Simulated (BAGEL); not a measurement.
# B3LYP/6-31G(d) (density fitting with qzvpp-jkfit, spherical functions) run of TiH4O4 (SMILES O[Ti](O)(O)O)

Aim: the energy change on altering one bond length of TiH4O4 at B3LYP/6-31G* (density fitting with qzvpp-jkfit, spherical functions), from 2 runs. 

The calculation is run with BAGEL 1.2.2.

## (1) The system as given

The species is TiH4O4 (9 atoms), meant as a singlet with charge 0. As SMILES, `O[Ti](O)(O)O`. The shape is that of a PBE0-D4/def2-TZVP optimisation. This is one conformer, not always the lowest.

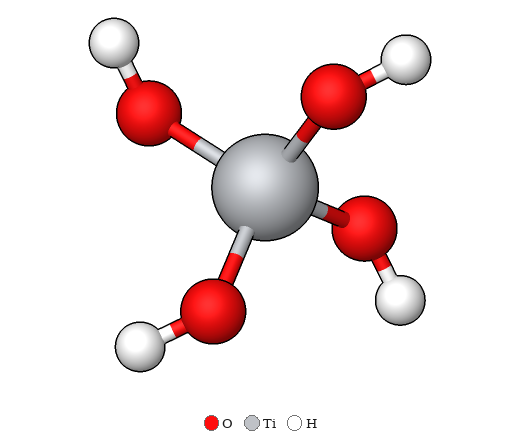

The structure, seen from a chosen angle (oxygen red, titanium light grey, hydrogen white).

## (2) A single-point energy at B3LYP/6-31G(d) (density fitting with qzvpp-jkfit, spherical functions)

dft.json

```json
{ "bagel": [

{
  "title": "molecule",
  "basis": "6-31gs.json",
  "df_basis": "qzvpp-jkfit",
  "angstrom": true,
  "geometry": [
    { "atom": "O", "xyz": [      -0.125250,       1.268390,      -1.272730 ] },
    { "atom": "Ti", "xyz": [       0.000070,       0.000090,      -0.000050 ] },
    { "atom": "O", "xyz": [       1.651710,      -0.715310,      -0.066120 ] },
    { "atom": "O", "xyz": [      -1.235630,      -1.279200,      -0.283830 ] },
    { "atom": "O", "xyz": [      -0.290490,       0.726280,       1.622320 ] },
    { "atom": "H", "xyz": [      -0.813470,       1.413950,      -1.922910 ] },
    { "atom": "H", "xyz": [       2.270980,      -0.885970,       0.644480 ] },
    { "atom": "H", "xyz": [      -1.123140,      -2.176250,      -0.600550 ] },
    { "atom": "H", "xyz": [      -0.334770,       1.648010,       1.879390 ] }
  ]
},

{ "title": "ks", "xc_func": "b3lyp" },

{ "title": "print", "file": "orbitals.molden", "orbitals": true }

]}
```

The basis set 6-31G* is read from a file made from the Basis Set Exchange's data (not shown).

Run with:

```sh
$ BAGEL_NUM_THREADS=1 BAGEL dft.json > dft.out
```

The log of the run:

```text
* using 1 threads per process

  ===============================================================
  ===============================================================

  *** Geometry ***

  { "atom" : "O", "xyz" : [     -0.236688,      2.396910,     -2.405111 ] },
  { "atom" : "Ti", "xyz" : [      0.000132,      0.000170,     -0.000094 ] },
  { "atom" : "O", "xyz" : [      3.121280,     -1.351740,     -0.124949 ] },
  { "atom" : "O", "xyz" : [     -2.335002,     -2.417338,     -0.536361 ] },
  { "atom" : "O", "xyz" : [     -0.548947,      1.372470,      3.065740 ] },
  { "atom" : "H", "xyz" : [     -1.537236,      2.671978,     -3.633773 ] },
  { "atom" : "H", "xyz" : [      4.291530,     -1.674241,      1.217891 ] },
  { "atom" : "H", "xyz" : [     -2.122427,     -4.112516,     -1.134875 ] },
  { "atom" : "H", "xyz" : [     -0.632624,      3.114288,      3.551532 ] },

  Number of auxiliary basis functions:      644

  Since a DF basis is specified, we compute 2- and 3-index integrals:
    o Being stored without compression. Storage requirement is 0.049 GB

  Number of basis functions:       98
  Number of electrons      :       58

    * METHOD: MOLECULE                             0.52

  *** Kohn-Sham DFT ***

    * Removing 16671 points whose weight is below 1.00e-10
    * Grid points: 117483

  === Nuclear Repulsion ===
   327.3350931368

       - DIIS with orbital gradients will be used.

  === KS iteration (b3lyp / 6-31gs.json) ===
      0      -1005.23289255          0.13888664           0.86
      1      -1090.42882748          0.14975427           0.70
      2       -998.91844731          0.23429438           0.74
      3      -1144.76191846          0.14262068           0.92
      4      -1151.75921691          0.05081516           0.77
      5      -1150.62161138          0.07411064           0.70
      6      -1150.37902402          0.07825088           0.67
      7      -1152.58730771          0.02128681           0.64
      8      -1152.78698352          0.01482533           0.59
      9      -1152.90513521          0.00334856           0.58
     10      -1152.91125511          0.00121032           0.61
     11      -1152.91209319          0.00037634           0.57
     12      -1152.91219212          0.00003609           0.58
     13      -1152.91219283          0.00001928           0.60
     14      -1152.91219298          0.00001176           0.59
     15      -1152.91219305          0.00000556           0.58
     16      -1152.91219306          0.00000319           0.57
     17      -1152.91219307          0.00000078           0.58
     18      -1152.91219307          0.00000045           0.58
     19      -1152.91219307          0.00000008           0.57
     20      -1152.91219307          0.00000004           0.57
     21      -1152.91219307          0.00000002           0.57
     22      -1152.91219307          0.00000003           0.59
     23      -1152.91219307          0.00000001           0.56
    * SCF iteration converged.

    * Permanent dipole moment:
           (    0.000563,     0.000036,    -0.000636) a.u.

    * METHOD: KS                                  16.19

    * METHOD: PRINT                                0.04

  ===============================================================
```

Wall time 17 s (1 thread of AMD EPYC 7R43 (Zen 3), shared host); peak memory 0.57 GiB.

## (3) The distorted shape at the same level

input.json

```json
{ "bagel" : [

{
  "title" : "molecule",
  "basis" : "6-31gs.json",
  "df_basis" : "qzvpp-jkfit",
  "angstrom" : "true",
  "geometry" : [
    { "atom" : "O", "xyz" : [   -0.187912,    1.902563,   -1.909093 ] },
    { "atom" : "Ti", "xyz" : [    0.000070,    0.000090,   -0.000050 ] },
    { "atom" : "O", "xyz" : [    1.651710,   -0.715310,   -0.066120 ] },
    { "atom" : "O", "xyz" : [   -1.235630,   -1.279200,   -0.283830 ] },
    { "atom" : "O", "xyz" : [   -0.290490,    0.726280,    1.622320 ] },
    { "atom" : "H", "xyz" : [   -0.876132,    2.048123,   -2.559273 ] },
    { "atom" : "H", "xyz" : [    2.270980,   -0.885970,    0.644480 ] },
    { "atom" : "H", "xyz" : [   -1.123140,   -2.176250,   -0.600550 ] },
    { "atom" : "H", "xyz" : [   -0.334770,    1.648010,    1.879390 ] }
  ]
},
{ "title" : "ks", "xc_func" : "b3lyp", "charge" : 0 },
{ "title" : "print", "file" : "orbitals.molden", "orbitals" : "true" }

]}
```

The basis set 6-31G* is read from a file made from the Basis Set Exchange's data (not shown).

Run with:

```sh
$ BAGEL_NUM_THREADS=1 BAGEL input.json > input.out
```

The log of the run:

```text
* using 1 threads per process

  ===============================================================
  ===============================================================

  *** Geometry ***

  { "atom" : "O", "xyz" : [     -0.355102,      3.595323,     -3.607663 ] },
  { "atom" : "Ti", "xyz" : [      0.000132,      0.000170,     -0.000094 ] },
  { "atom" : "O", "xyz" : [      3.121280,     -1.351740,     -0.124949 ] },
  { "atom" : "O", "xyz" : [     -2.335002,     -2.417338,     -0.536361 ] },
  { "atom" : "O", "xyz" : [     -0.548947,      1.372470,      3.065740 ] },
  { "atom" : "H", "xyz" : [     -1.655650,      3.870392,     -4.836325 ] },
  { "atom" : "H", "xyz" : [      4.291530,     -1.674241,      1.217891 ] },
  { "atom" : "H", "xyz" : [     -2.122427,     -4.112516,     -1.134875 ] },
  { "atom" : "H", "xyz" : [     -0.632624,      3.114288,      3.551532 ] },

  Number of auxiliary basis functions:      644

  Since a DF basis is specified, we compute 2- and 3-index integrals:
    o Being stored without compression. Storage requirement is 0.049 GB

  Number of basis functions:       98
  Number of electrons      :       58

    * METHOD: MOLECULE                             0.54

  *** Kohn-Sham DFT ***

    * Removing 15600 points whose weight is below 1.00e-10
    * Grid points: 118554

  === Nuclear Repulsion ===
   300.3927873006

       - DIIS with orbital gradients will be used.

  === KS iteration (b3lyp / 6-31gs.json) ===
      0       -996.62738794          0.13459672           0.95
      1       -991.85825672          0.15116788           0.79
      2      -1072.41202462          0.18119504           0.76
      3      -1118.08107595          0.12445929           0.75
      4      -1130.57626175          0.05703296           0.72
      5      -1111.83195085          0.12418389           0.71
      6      -1146.70253957          0.05193250           0.78
      7      -1147.73824894          0.06098770           0.72
      8      -1151.59511078          0.03485598           0.76
      9      -1149.13027877          0.04939188           0.74
     10      -1129.18481366          0.15117308           0.73
     11      -1152.30138907          0.02807646           0.75
     12      -1152.63562098          0.01705424           0.75
     13      -1152.63337411          0.01568909           0.72
     14      -1152.54953146          0.01760014           0.72
     15      -1152.78664383          0.00420976           0.72
     16      -1152.79275849          0.00262193           0.71
     17      -1152.79696896          0.00101006           0.74
     18      -1152.79737653          0.00070653           0.74
     19      -1152.79766900          0.00023907           0.71
     20      -1152.79769610          0.00016313           0.70
     21      -1152.79771214          0.00004956           0.70
     22      -1152.79771342          0.00002436           0.71
     23      -1152.79771135          0.00005904           0.74
     24      -1152.79771371          0.00001634           0.70
     25      -1152.79771374          0.00001403           0.71
     26      -1152.79771386          0.00000688           0.71
     27      -1152.79771386          0.00000620           0.73
     28      -1152.79771389          0.00000123           0.72
     29      -1152.79771388          0.00000247           0.72
     30      -1152.79771389          0.00000105           0.72
     31      -1152.79771389          0.00000104           0.71
     32      -1152.79771389          0.00000063           0.72
     33      -1152.79771389          0.00000032           0.74
     34      -1152.79771389          0.00000016           0.78
     35      -1152.79771389          0.00000015           0.72
     36      -1152.79771389          0.00000008           0.71
     37      -1152.79771389          0.00000006           0.74
     38      -1152.79771389          0.00000005           0.71
     39      -1152.79771389          0.00000003           0.73
     40      -1152.79771389          0.00000001           0.74
     41      -1152.79771389          0.00000001           0.74
    * SCF iteration converged.

    * Permanent dipole moment:
           (   -0.236081,     1.017352,    -1.101524) a.u.

    * METHOD: KS                                  31.87

    * METHOD: PRINT                                0.04

  ===============================================================
```

It took 33 s on 1 thread of AMD EPYC 7R43 (Zen 3), shared host; peak memory 0.58 GiB.

## (4) Outcome

At B3LYP/6-31G* (density fitting with qzvpp-jkfit, spherical functions):

| quantity | value |
| --- | --- |
| first shape: total energy | -1152.91219 Eh |
| first shape: dipole moment | 0.00 D |
| first shape: HOMO energy | -8.20 eV |
| first shape: LUMO energy | -1.05 eV |
| first shape: HOMO–LUMO gap | 7.15 eV |
| distorted shape: total energy | -1152.79771 Eh |
| distorted shape: dipole moment | 3.86 D |
| distorted shape: HOMO energy | -5.56 eV |
| distorted shape: LUMO energy | -2.70 eV |
| distorted shape: HOMO–LUMO gap | 2.86 eV |
| energy change with the O1–Ti2 bond stretched from 1.801 to 2.702 Å | 3.115 eV |

With the O1–Ti2 bond stretched from 1.801 to 2.702 Å the energy rises by 3.12 eV (301 kJ/mol). The first shape isn't relaxed at this level, so the change isn't measured from a minimum. A restricted reference can't describe the breaking bond well at this length.
